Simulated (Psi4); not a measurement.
GeF₂: property calculation

GeF₂, SMILES [F][Ge][F], set up with CISD/def2-SVP, RHF (Psi4 1.11).

The geometry comes from this level: PBE0-D4/def2-TZVP.

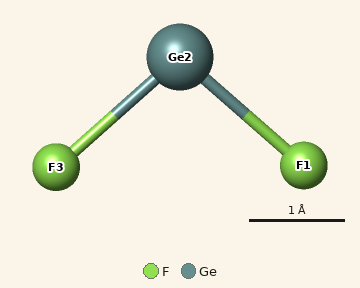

**Figure 1.** The structure (ball-and-stick view, seen on its broad side; atoms are numbered from 1 in the order of the input). Sticks mark near contacts. Bond lengths as drawn: F–Ge 1.74 Å.

### The input (calc.py)
```python
import psi4

psi4.set_memory(1600000000)
psi4.set_num_threads(1)
psi4.core.set_output_file('output.dat', False)

with open('f2ge.xyz') as f:
    atoms = ''.join(f.readlines()[2:])
mol = psi4.geometry('0 1\n' + atoms + 'symmetry c1')

psi4.set_options({
    'basis': 'def2-SVP',
    'scf_type': 'pk',
    'freeze_core': True,
    'num_roots': 2,
    'calc_s_squared': True,
    'opdm': True,
    'docc': [24],
})

result, w = psi4.energy("cisd", return_wfn=True)
psi4.oeprop(w, "MBIS_CHARGES", "LOWDIN_CHARGES", "WIBERG_LOWDIN_INDICES", "MULTIPOLE(3)", title="CISD")
print('E =', round(result, 9))
for k, v in sorted(psi4.core.scalar_variables().items()):
    print(f'{k:45s} {v:18.10f}')
```

### File f2ge.xyz
```
3
F2Ge
F     -0.675900    -1.101800    -0.497500
Ge     0.637500    -0.295200     0.320200
F      0.027600     1.332100     0.164100
```

Launched with:
```bash
python calc.py
```

### Output
```
=> Loading Basis Set <=

    Name: DEF2-SVP
    Role: ORBITAL
    Keyword: BASIS
```

### Standard output
```
Traceback (most recent call last):
  [frames left out]
RuntimeError:
Fatal Error: Got 24 alpha electrons, expected 25.
DOCC and SOCC must specify the occupation of all electrons or none.
```

### Outcome

- outcome: refused by the program
- hardware: 1 thread of Intel Xeon @ 2.50GHz (Skylake/Cascade Lake), 96 GiB of memory available, shared host

Some settings of this run were drawn to be unusual or wrong (docc set to [24]). The program refused the input: “Fatal Error: Got 24 alpha electrons, expected 25.”

Timing: the Psi4 run behind this (3 atoms in its input) lasted 1.4 s of wall time on one thread of Intel Xeon Platinum 8259CL (Skylake/Cascade Lake). The machine was shared with other jobs, which can slow a run.
